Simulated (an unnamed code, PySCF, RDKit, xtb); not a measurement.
# Solving BSnSiH3ClF, step by step, part 3 of 3

Task: start from the formula BSnSiH3ClF, draw up candidate structures, narrow them down in stages, and characterise the one that lies lowest at 298.15 K.

xtb, the unnamed code and PySCF; isolated molecules. The steps go on from the part before.

## (15) Frequencies after a tight-binding relaxation (GFN2-xTB)

start.xyz

```xyz
8
c926a
B      0.786790     0.735546     1.935206
Cl     1.634959    -2.511259     0.206671
F     -1.089764     1.337297    -0.424146
Si    -0.586362     0.320705     0.742658
Sn     2.606596    -0.360681     0.812739
H     -1.245676    -0.972374     0.438175
H      1.190618     1.858931     2.100620
H      0.954672    -0.135296     2.779994
```

Command:

```
$ xtb start.xyz --gfn 2 --ohess tight
```

Standard output (excerpt; [...] marks lines left out):

```text
[...]
         ::                     SUMMARY                     ::
         :::::::::::::::::::::::::::::::::::::::::::::::::::::
         :: total energy             -15.998356456191 Eh    ::
         :: gradient norm              0.000145487830 Eh/a0 ::
         :: HOMO-LUMO gap              1.637779266892 eV    ::
         ::.................................................::
         :: SCC energy               -16.051596466890 Eh    ::
         :: -> isotropic ES            0.045965091396 Eh    ::
         :: -> anisotropic ES          0.001031490327 Eh    ::
         :: -> anisotropic XC         -0.008614638807 Eh    ::
         :: -> dispersion             -0.007167909016 Eh    ::
         :: repulsion energy           0.053240010699 Eh    ::
         :: add. restraining           0.000000000000 Eh    ::
         :: total charge              -0.000000000000 e     ::
         :::::::::::::::::::::::::::::::::::::::::::::::::::::
[...]
          | TOTAL ENERGY              -15.998356456179 Eh   |
          | TOTAL ENTHALPY            -15.957049079065 Eh   |
          | TOTAL FREE ENERGY         -16.001817850208 Eh   |
          | GRADIENT NORM               0.000145351744 Eh/α |
[...]
```

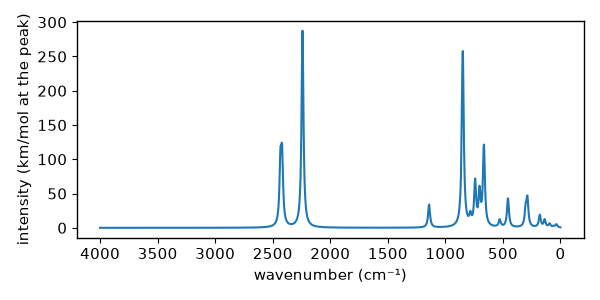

Harmonic infrared spectrum, unscaled, lines broadened by 10 cm⁻¹.

## (16) Electronic excitations (TD-PBE0/def2-SVPD)

An in-house driver calls PySCF's response routines at TD-PBE0/def2-SVPD; it has no typed input.

Standard output:

```text
coarse grid: 38656 points
cycle   1  E = -1086.1715534638  dE = -1.920e+01  |g| = 3.107e+00  |ddm| = 1.256e+01
cycle   2  E = -1018.2079495362  dE =  6.796e+01  |g| = 8.668e+00  |ddm| = 5.844e+01
cycle   3  E = -1089.6333035165  dE = -7.143e+01  |g| = 9.498e-01  |ddm| = 5.970e+01
cycle   4  E = -1089.4372139258  dE =  1.961e-01  |g| = 1.122e+00  |ddm| = 2.511e+00
cycle   5  E = -1089.8089787423  dE = -3.718e-01  |g| = 2.907e-01  |ddm| = 1.303e+00
cycle   6  E = -1089.8443882678  dE = -3.541e-02  |g| = 1.451e-01  |ddm| = 9.189e-01
cycle   7  E = -1089.8497315771  dE = -5.343e-03  |g| = 5.776e-02  |ddm| = 3.339e-01
cycle   8  E = -1089.8509233938  dE = -1.192e-03  |g| = 1.716e-02  |ddm| = 1.343e-01
cycle   9  E = -1089.8510212696  dE = -9.788e-05  |g| = 3.853e-03  |ddm| = 3.704e-02
cycle  10  E = -1089.8510252274  dE = -3.958e-06  |g| = 1.528e-03  |ddm| = 7.737e-03
final grid: 76648 points
cycle  11  E = -1089.8510707631  dE =  1.932e-07  |g| = 1.934e-03  |ddm| = 5.899e-03
cycle  12  E = -1089.8510700503  dE =  7.128e-07  |g| = 2.655e-03  |ddm| = 5.448e-03
cycle  13  E = -1089.8510717012  dE = -1.651e-06  |g| = 2.099e-04  |ddm| = 3.082e-03
cycle  14  E = -1089.8510717132  dE = -1.206e-08  |g| = 2.202e-05  |ddm| = 3.223e-04
cycle  15  E = -1089.8510717134  dE = -1.842e-10  |g| = 1.063e-05  |ddm| = 5.191e-05
converged SCF energy = -1089.8510717134

Static polarisability (au): isotropic 113.007, principal 79.343 109.034 150.645

Singlet excitations
state   eV       nm        f      main configurations
  1   2.1031    589.5   0.00192   H->L 0.99
  2   3.7271    332.7   0.19068   H->L+1 0.87, H->L+2 0.09
  3   4.4346    279.6   0.19039   H->L+2 0.86
  4   4.6179    268.5   0.01852   H-2->L 0.56, H-1->L 0.30, H-3->L 0.08
  5   4.7152    262.9   0.00581   H-1->L 0.45, H-3->L 0.31, H-2->L 0.12
  6   4.8683    254.7   0.03077   H->L+3 0.74, H-1->L 0.14
  7   4.9261    251.7   0.01407   H-3->L 0.54, H-2->L 0.22, H->L+3 0.13
  8   5.1240    242.0   0.01617   H-4->L 0.88

Triplet excitations (Tamm-Dancoff, eV): 1.4997 2.3429 3.8239
```

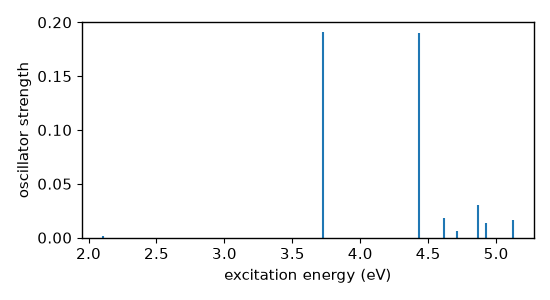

Vertical excitations as sticks.

The roots found:

| excited state | energy (eV) | strength |
| --- | --- | --- |
| 1 | 2.103 | 0.0019 |
| 2 | 3.727 | 0.1907 |
| 3 | 4.435 | 0.1904 |
| 4 | 4.618 | 0.0185 |
| 5 | 4.715 | 0.0058 |
| 6 | 4.868 | 0.0308 |
| 7 | 4.926 | 0.0141 |
| 8 | 5.124 | 0.0162 |

## (17) The cation at the same geometry (PBE0/def2-TZVPD)

input.yaml

```yaml
crystal:
  periodic: [false, false, false]
  atoms:
    - {symbol: B, position_ang: [0.786790, 0.735546, 1.935206]}
    - {symbol: Cl, position_ang: [1.634959, -2.511259, 0.206671]}
    - {symbol: F, position_ang: [-1.089764, 1.337297, -0.424146]}
    - {symbol: Si, position_ang: [-0.586362, 0.320705, 0.742658]}
    - {symbol: Sn, position_ang: [2.606596, -0.360681, 0.812739]}
    - {symbol: H, position_ang: [-1.245676, -0.972374, 0.438175]}
    - {symbol: H, position_ang: [1.190618, 1.858931, 2.100620]}
    - {symbol: H, position_ang: [0.954672, -0.135296, 2.779994]}
basis:
  gaussian:
    orbitals: def2-TZVPD
magnetization:
  spin_polarized: true
  initial_magnetization: 1
total_charge: 1
hamiltonian:
  xc: pbe0
```

Command:

```
$ dft run input.yaml --threads 2 --pin off --max-ram 4350MiB --events-out events.jsonl --progress --plain --runs-dir runs
```

Standard output (excerpt; [...] marks lines left out):

```text
Warning: RAYON_NUM_THREADS=2 ignored (pool sized by the plan → 2); use --threads N
[... 2 set-up lines as earlier in the session ...]
[...]
1607 factors; their error is unknown
[...]
mean field -29659.29763631 eV, -1089.9590843404 hartree, gradient 1.4e-5 eV, S^2 0.758626; 0 other end points of the search recorded, 0 dependent functions left out
reference -29659.29769075 eV, -1089.9590863412 hartree; 35, 34 occupied and 214, 215 virtual orbitals, 1607 factors
Total energy: -29659.29769075 eV, -1089.9590863412 hartree
```

Run time: 14 s. Hardware: 2 threads of Intel Xeon 6975P-C (Granite Rapids), shared host; peak memory 1.1 GiB.

Difference from the parent: 8.05 eV.

## (18) The anion at the same geometry (PBE0/def2-TZVPD)

input.yaml

```yaml
crystal:
  periodic: [false, false, false]
  atoms:
    - symbol: B
      position_ang: [0.786790, 0.735546, 1.935206]
    - symbol: Cl
      position_ang: [1.634959, -2.511259, 0.206671]
    - symbol: F
      position_ang: [-1.089764, 1.337297, -0.424146]
    - symbol: Si
      position_ang: [-0.586362, 0.320705, 0.742658]
    - symbol: Sn
      position_ang: [2.606596, -0.360681, 0.812739]
    - symbol: H
      position_ang: [-1.245676, -0.972374, 0.438175]
    - symbol: H
      position_ang: [1.190618, 1.858931, 2.100620]
    - symbol: H
      position_ang: [0.954672, -0.135296, 2.779994]
basis:
  gaussian:
    orbitals: def2-TZVPD
total_charge: -1
scf:
  lower_state_search: "off"
magnetization:
  spin_polarized: true
  initial_magnetization: 1
hamiltonian:
  xc: pbe0
```

Command:

```
$ dft run input.yaml --threads 2 --pin off --max-ram 4350MiB --events-out events.jsonl --progress --plain --runs-dir runs
```

Standard output (excerpt; [...] marks lines left out):

```text
Warning: RAYON_NUM_THREADS=2 ignored (pool sized by the plan → 2); use --threads N
[... 2 set-up lines as earlier in the session ...]
[...]
1607 factors; their error is unknown
[...]
mean field -29668.85920849 eV, -1090.3104656369 hartree, gradient 5.8e-6 eV, S^2 0.756279; 0 other end points of the search recorded, 0 dependent functions left out
reference -29668.85925702 eV, -1090.3104674203 hartree; 36, 35 occupied and 213, 214 virtual orbitals, 1607 factors
Total energy: -29668.85925702 eV, -1090.3104674203 hartree
Checks for a lower state left out: stability, starts, cluster_reference, orbital_swaps, neighbouring_geometries, increment
```

Wall time 9 s (2 threads of Intel Xeon 6975P-C (Granite Rapids), shared host); peak memory 0.94 GiB.

Parent less the species with the added electron: 1.51 eV.

## (19) The triplet at the same geometry (PBE0/def2-TZVPD)

input.yaml

```yaml
crystal:
  periodic: [false, false, false]
  atoms:
    - {symbol: B, position_ang: [0.786790, 0.735546, 1.935206]}
    - {symbol: Cl, position_ang: [1.634959, -2.511259, 0.206671]}
    - {symbol: F, position_ang: [-1.089764, 1.337297, -0.424146]}
    - {symbol: Si, position_ang: [-0.586362, 0.320705, 0.742658]}
    - {symbol: Sn, position_ang: [2.606596, -0.360681, 0.812739]}
    - {symbol: H, position_ang: [-1.245676, -0.972374, 0.438175]}
    - {symbol: H, position_ang: [1.190618, 1.858931, 2.100620]}
    - {symbol: H, position_ang: [0.954672, -0.135296, 2.779994]}
basis:
  gaussian:
    orbitals: def2-TZVPD
total_charge: 0
magnetization:
  spin_polarized: true
  initial_magnetization: 2
hamiltonian:
  xc: {name: PBE0}
```

Command:

```
$ dft run input.yaml --threads 2 --pin off --max-ram 4350MiB --events-out events.jsonl --progress --plain --runs-dir runs
```

Standard output (excerpt; [...] marks lines left out):

```text
Warning: RAYON_NUM_THREADS=2 ignored (pool sized by the plan → 2); use --threads N
[... 2 set-up lines as earlier in the session ...]
[...]
1607 factors; their error is unknown
[...]
mean field -29665.82878302 eV, -1090.1990995552 hartree, gradient 3.0e-5 eV, S^2 2.010610; 2 other end points of the search recorded, 0 dependent functions left out
reference -29665.82883517 eV, -1090.1991014714 hartree; 36, 34 occupied and 213, 215 virtual orbitals, 1607 factors
Total energy: -29665.82883517 eV, -1090.1991014714 hartree
```

Wall time 17 s (2 threads of Intel Xeon 6975P-C (Granite Rapids), shared host); peak memory 1.1 GiB.

It lies 1.52 eV above the singlet.

## (20) Results

The summary covers parts 1 to 3.

```
                                                        quantity                                                                                  value
                                          lowest structure found                                                   [F][SiH][BH2][Sn][Cl] ‡, singlet, C1
                                                   next finalist                             [F][BH][SiH2][Sn][Cl] ‡, singlet, 0.7 kcal/mol higher in G
                       share at equilibrium, among the finalists                                                                                 75.7 %
                                                          funnel  114 starts, 100 minima at GFN2-xTB, 20 screening runs, 4 rescued, 5 relaxed, 3 ranked
harmonic wavenumbers, lowest and highest (B3LYP-D3(BJ)/def2-SVP)                                                                       30 and 2624 cm⁻¹
                             rotational constants, same geometry                                                         0.07627, 0.03175, 0.02492 cm⁻¹
                                 dipole moment (PBE0/def2-TZVPD)                                                                                 1.61 D
                                   HOMO energy (PBE0/def2-TZVPD)                                                                               -6.33 eV
                                   LUMO energy (PBE0/def2-TZVPD)                                                                               -3.06 eV
                                 HOMO–LUMO gap (PBE0/def2-TZVPD)                                                                                3.28 eV
                           lowest excitation (TD-PBE0/def2-SVPD)                                                                    2.10 eV (f = 0.002)
                    strongest of the states computed, same level                                                                    3.73 eV (f = 0.191)
             lowest triplet excitation, same level, Tamm-Dancoff                                                                                1.50 eV
                                      vertical ionisation energy                                                                                8.05 eV
                                      vertical electron affinity                                                                                1.51 eV
                                   vertical triplet less singlet                                                                               +1.52 eV
```

What this shows: The lowest structure found is `[F][SiH][BH2][Sn][Cl]` ‡. Its margin of 0.7 kcal/mol is inside the likely error of CCSD(T)/def2-SVP + MP2/def2-TZVPP - MP2/def2-SVP with harmonic terms (about 1.5 kcal/mol), so the order of the first two is not settled. B3LYP-D3(BJ)/def2-SVP, HF/def2-SVP and MP2/def2-SVP favour the singlet [F][BH][SiH2][Sn][Cl] ‡. Spin-orbit coupling, which matters for elements this heavy, is left out. One minimum inside the window was never screened. Lowest found is not proven lowest: the search is finite, and each finalist counts with one conformer. Patterns outside the rules of the enumeration were met only by chance. The lowest isomer need not be the one that is made and kept in a bottle, which depends on barriers.

‡ marks the bonded skeleton alone, with all bonds drawn single: no Lewis structure was assigned that passes a check against the bond lengths.
